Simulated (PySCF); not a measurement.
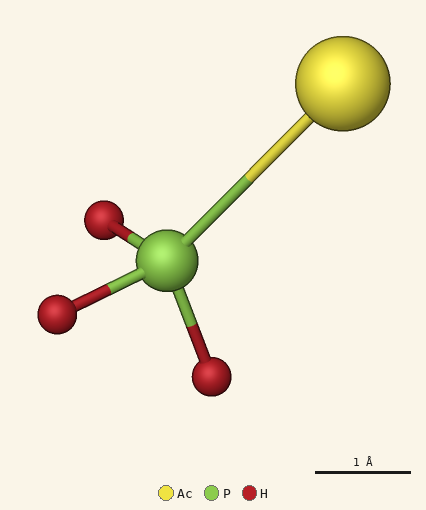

This is the input geometry for a relaxation of AcPH$_{3}$ (charge +3). The picture is a ball-and-stick view, seen from a free direction.

Theory: PySCF, RKS PBE0, Ac Stuttgart RSC 1997 with ECP60, P def2-SVP, H def2-SVP; non-relativistic Hamiltonian with scalar-relativistic core potentials; density fitting.

The input:
```
mol = gto.M(atom='''
Ac    -0.00000     0.00000    -0.40586
P      0.00000    -0.00000     2.64414
H      1.21001    -0.00000     3.38734
H     -0.60500     1.04790     3.38734
H     -0.60501    -1.04789     3.38734''',
    basis={'Ac': 'Stuttgart RSC 1997', 'P': 'def2-SVP', 'H': 'def2-SVP'},
    ecp={'Ac': 'Stuttgart RSC 1997'},
    charge=3, spin=0)
mf = dft.RKS(mol, xc='PBE0')
mf.grids.atom_grid = (50, 194)  # f atoms: at least (60, 302), unpruned
mf = mf.density_fit()  # Ac AutoAux, P def2-universal-JKFIT, H def2-universal-JKFIT
mf.conv_tol = 1e-08; mf.max_cycle = 55
mf.kernel(dm0)
# quasi-Newton relaxation in Cartesian coordinates to a largest gradient under 0.00045 Eh/bohr, steps kept in the point group
```

Run as
```bash
OMP_NUM_THREADS=2 python run.py
```

**Where does the relaxation end?**

The largest move after the best rigid fit is that of P2, 0.12 Å. By element the largest moves are P 0.12 Å, H 0.11 Å, Ac 0.05 Å. Near-neighbour distances that change, for instance: Ac1–P2 3.050 → 3.124 Å, P2–H3 1.420 → 1.424 Å. Among the angles between lasting bonds that change: H3–P2–H4 95.1° → 105.5°, Ac1–P2–H3 121.6° → 113.2°. After 4 geometry steps the energy has fallen by 4.56 kcal/mol. The largest force component goes from 1.4 to 0.0033 eV/Å.

The structure at the end:

```xyz
5

Ac    0.0000    0.0000   -0.3561
P     0.0000    0.0000    2.7680
H     1.3090    0.0000    3.3295
H    -0.6545    1.1336    3.3295
H    -0.6545   -1.1336    3.3295
```

After the run, drawn alike:

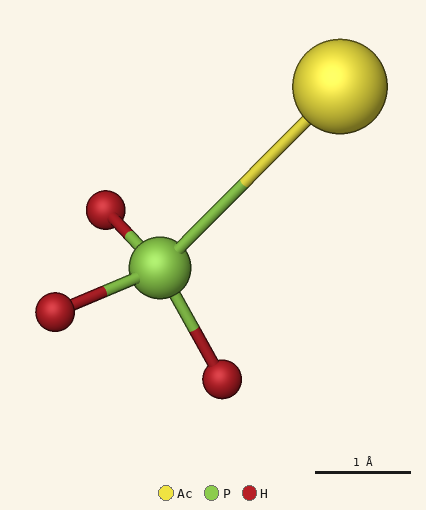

Cost: the PySCF run behind this (5 atoms in its input) took 26 s on 2 threads of Arm Neoverse V1. The host was shared, so the time is rough.
